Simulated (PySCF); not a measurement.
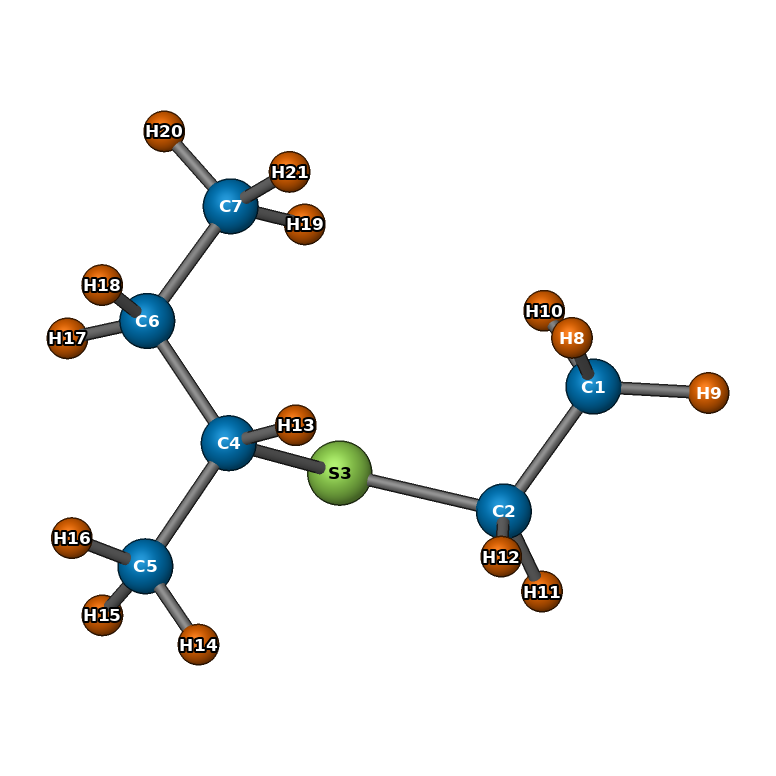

The questions are on isotropic NMR shieldings of the C atoms. Geometry: a frame of a GFN2-xTB molecular-dynamics simulation, not a minimum. Level of theory: GIAO PBE0/pcSseg-1 NMR shielding, non-relativistic, gas phase (PySCF 2.14.0).

Give the isotropic NMR shieldings of the C atoms atom by atom.

```csv
atom,σ (ppm)
C1,163.6
C2,158.6
C4,139.1
C5,163.3
C6,158.7
C7,169.1
```

Time and hardware: the PBE0/pcSseg-1 NMR shielding run behind this needed 43 s of wall time on one thread of Intel Xeon Platinum 8259CL. Shared host.
